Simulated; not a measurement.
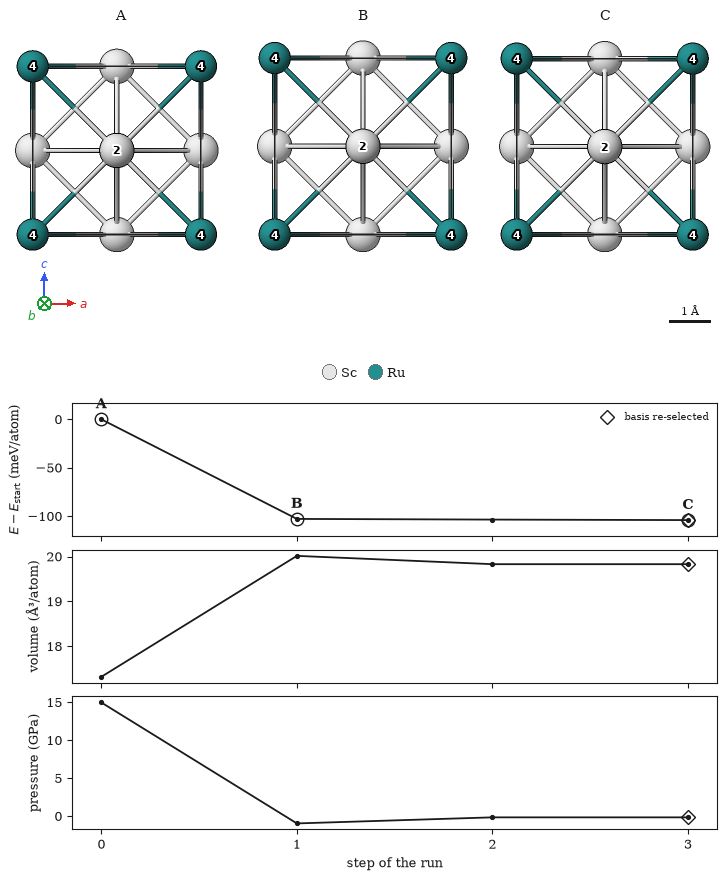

Frames of a relaxation of crystalline Sc₃Ru (built on the Cu3Au (L1_2)_221 type) (coarse preliminary run), marked on the history of the run. A ball-and-stick model of the cell of the calculation, seen along the b axis.

Case: Cu3Au (L1_2) type (Pm-3m, No. 221).

Method: DFT PBE, scalar-relativistic, plane waves, PAW.

Input
```yaml
crystal:
  lattice:
    - [4.1071972818, 0.0, 0.0]
    - [0.0, 4.1071972818, 0.0]
    - [0.0, 0.0, 4.1071972818]
  atoms:
    - { symbol: Sc, position: [0.0, 0.5, 0.5] }
    - { symbol: Sc, position: [0.5, 0.0, 0.5] }
    - { symbol: Sc, position: [0.5, 0.5, 0.0] }
    - { symbol: Ru, position: [0.0, 0.0, 0.0] }
basis:
  ecutwfc: 420
kpoints:
  mp_grid: { grid: [4, 4, 4] }
hamiltonian:
  xc: pbe
scf:
  occupations: { method: gaussian, width: 0.1 }
  lower_state_search: "off"
output:
  forces: true
  stress: true
  eigenvalues: true
relax:
  adjacent_minimum: "off"
  f_tol: 0.04
  max_steps: 70
  cell: { stress_tol: 0.4 }
```

Run as
```bash
dft run input.yaml --threads 1 --pin off --max-ram 2560MiB --backend cpu --events-out ev --progress --plain --runs-dir out
```

> What happens along the run?

The atoms keep their places relative to the cell (all moves are under 0.005 Å). Cell: a = b = c 4.107 → 4.297 Å (+4.6 %). Volume +14.5 %. Near-neighbour distances that change, for instance: Sc1–Sc2 2.904 → 3.038 Å, Sc1–Ru4 2.904 → 3.038 Å. The space group stays Pm-3m (No. 221). The energy falls by 104 meV per atom in 2 accepted moves (3 points after the start). All forces vanish by symmetry, so only the cell relaxes. The pressure goes from 14.97 to −0.16 GPa. At 1 point the geometry stayed and the basis and grid were re-selected for the new cell (energy shift of 0.5 meV per atom at most each time). Energy changes below include the shifts from bases selected anew. From step 0 to 1: volume +15.6 %, energy −103 meV per atom. From step 1 to 3: volume −0.9 %, energy −1.2 meV per atom.

```csv
step,"E − E(0), meV/atom","pressure, GPa","volume, Å³/atom",note
0,0.00,14.97,17.321,
1,-102.82,-0.96,20.015,
2,-103.50,-0.16,19.830,
3,-104.03,-0.16,19.830,"same geometry, new basis"
```

Limits of the set-up: the k-point mesh may be coarse for a cell with partly filled bands.

Time and hardware: the PBE cell relaxation behind this (4 atoms in its input) took 2.1 s (wall time) on one thread of AMD EPYC 9B45 (Zen 5), with a peak memory of 0.41 GiB. The host was shared with other jobs. The program was a development build.
